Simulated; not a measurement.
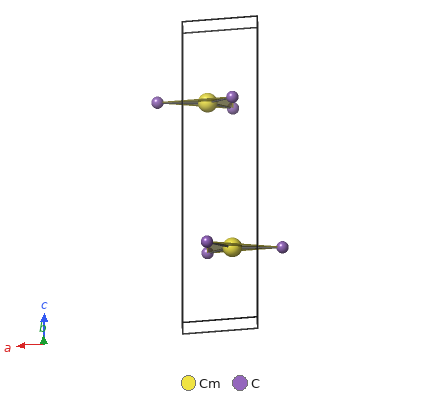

The structure; the drawing may span several cells.

Structure (in its standard cell), the geometry relaxed at fixed volume with DFT LDA, scalar-relativistic, plane waves, PAW; the starting structure was generated, so it need not be a known form of this composition:

```
Cm C
1.0
     3.78859    0.00000    0.00000
    -1.89429    3.28101    0.00000
     0.00000    0.00000   13.24024
Cm C
2 2
Direct
  0.33333 0.66667 0.25000
  0.66667 0.33333 0.75000
  0.33333 0.66667 0.75000
  0.66667 0.33333 0.25000
```

What does the kinematic electron diffraction pattern along [101] look like at 200 kV (B = 0.3 Å²)?

The spots form a centred rectangular net whose two shortest vectors correspond to d = 3.28 Å and 3.18 Å, 61.0° apart. They are 0 1 0 and 1 0 -1. The pattern has symmetry 2mm. A glide plane extinguishes reflections such as 1 1 -1, 1 -2 -1; reflections such as 3 -3 -3, 3 0 -3 are allowed by the space group but vanish because the atoms sit on special positions.

Strongest reflections with d > 1.01 Å, one of each family (|F|² from tabulated Gaussian fits of the electron scattering factors, times a small damping for the curvature of the Ewald sphere):

```csv
hkl,d (Å),I (strongest = 100)
2 -1 -2,1.821,100
1 0 -1,3.185,95
0 1 0,3.281,64
0 3 0,1.094,30
0 2 0,1.641,20
2 0 -2,1.592,19
```

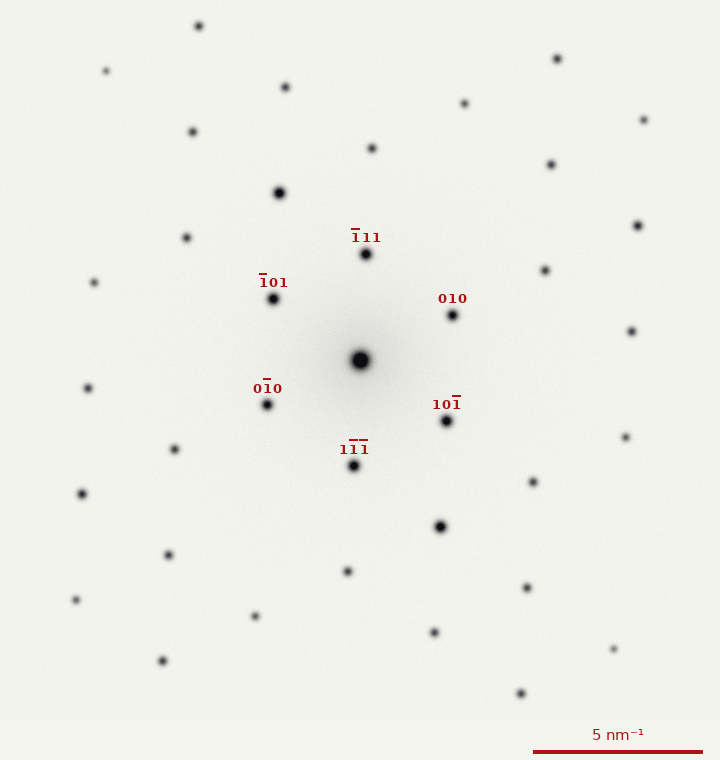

Calculated pattern, seen from the source side with [101] pointing towards the source.

The LDA fixed-volume relaxation behind this (4 atoms in its input) took 46 s of wall time on 4 threads (processor not recorded). The program was a development build.
